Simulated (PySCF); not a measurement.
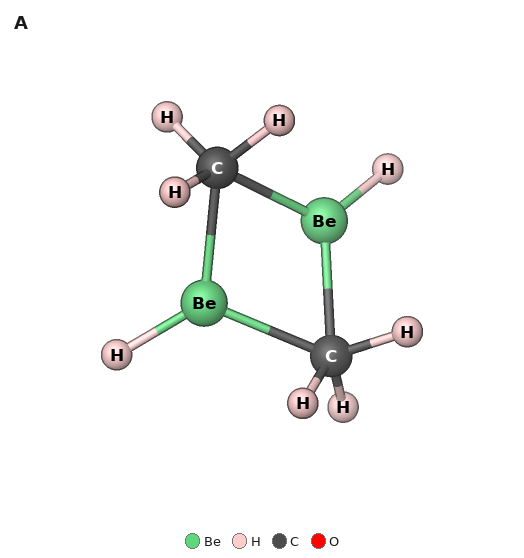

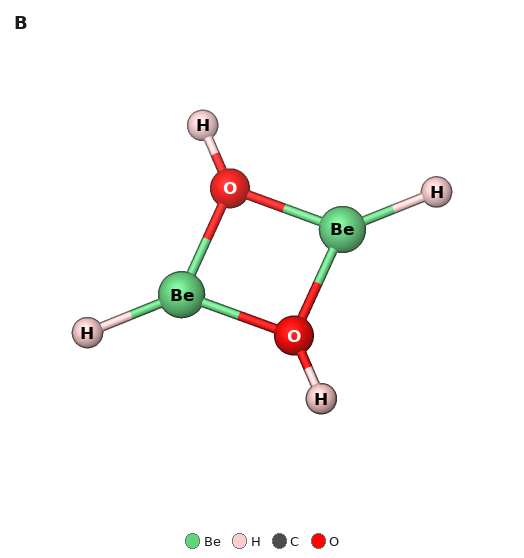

Two related species, optimised with PBE0-D3(BJ)/def2-SVP; properties computed with PySCF 2.14.0. Both: charge 0, singlet.

**What are A and B?**

A is (HBe-mu-Me)2, B is (HBe-mu-OH)2.

Compare them. With B3LYP/def2-SVPD: dipole moment (D), HOMO–LUMO gap (eV), HOMO energy (Kohn–Sham orbital) (eV), lowest vertical singlet excitation (eV), mean static polarisability (bohr³).

```
                               quantity      A      B
                      dipole moment (D)   2.11   0.04
                     HOMO–LUMO gap (eV)   6.76   7.43
   HOMO energy (Kohn–Sham orbital) (eV)  −7.81  −7.81
lowest vertical singlet excitation (eV)   5.72   6.64
     mean static polarisability (bohr³)   59.2   41.5
```

Each is one conformer, and no frequency run is at hand to confirm it as a minimum.

Wall times with 8 to 12 atoms in the input: TDDFT B3LYP/def2-SVPD (2 runs), 7.4 to 16 s each; PBE0-D3(BJ)/def2-SVP geometry optimisation (2 runs), 6.7 to 18 s each. They ran on one thread (processor not recorded). The times give a sense of scale, and aren't a controlled comparison.
